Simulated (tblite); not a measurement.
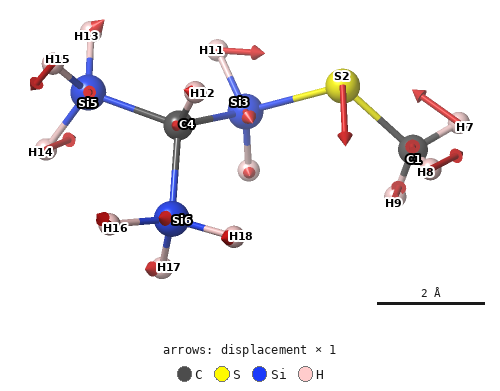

This is a relaxation of C2H12SSi3. The starting structure is drawn; red arrows show the displacements, at their true length. The two geometries are superimposed by the best rigid fit.

Style: ball-and-stick. Shown at a tilt.

These are results of GFN2-xTB geometry optimisation, gas phase (tblite), not measurements. 

> What happened in the run?

After 227 geometry steps the energy has fallen by 47.6 kJ/mol. The atom that moves furthest after the best rigid fit is the S atom (1.30 Å). Largest moves by element: S 1.30 Å, H 1.13 Å, Si 0.47 Å, C 0.39 Å. Near-neighbour distances that change, for instance: C–Si 1.854 → 1.910 Å, S–Si 2.105 → 2.147 Å, C–H 1.128 → 1.094 Å, C–H 1.115 → 1.085 Å. Bond angles that change, for instance: C–S–Si 114.1° → 99.0°, C–Si–H 104.2° → 113.7°, S–Si–H 114.7° → 107.0°. Among other motions, groups turn about S–Si by about 65°, C–S by about 60°, C–Si by about 30°. The run took 3.5 s on 1 thread of Arm Neoverse N1 (shared host).
